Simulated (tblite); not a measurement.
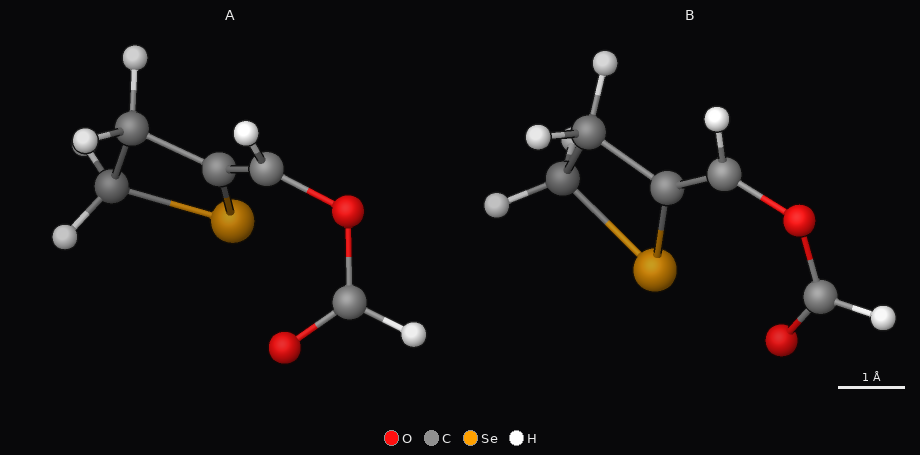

Two geometries of C5H6O2Se, drawn at one scale. One is the start of a relaxation, the other its converged end. Style: ball-and-stick. Shown from a free direction.

The calculation used GFN2-xTB geometry optimisation, gas phase (tblite 0.8.0). 

Which one is relaxed?

Structure B is the relaxed one. The atom that moves furthest after the best rigid fit is the Se atom (1.03 Å). Largest moves by element: Se 1.03 Å, O 0.84 Å, H 0.74 Å, C 0.36 Å. Among the contacts that change: O–Se 3.246 → 2.634 Å, C–O 1.405 → 1.311 Å, C–Se 1.936 → 1.992 Å, C–H 1.125 → 1.087 Å. Among the angles between lasting bonds that change: O–C–H 116.4° → 108.3°, O–C–C 123.5° → 130.2°, C–O–C 117.3° → 123.8°. Among other motions, torsion angles change about C–O by about 50°, C–C by about 25°, C–C by about 20°. Over 69 geometry steps the energy falls by 64.1 kJ/mol. The run took 0.73 s on 1 thread of Intel(R) Xeon(R) Processor, on a shared host.
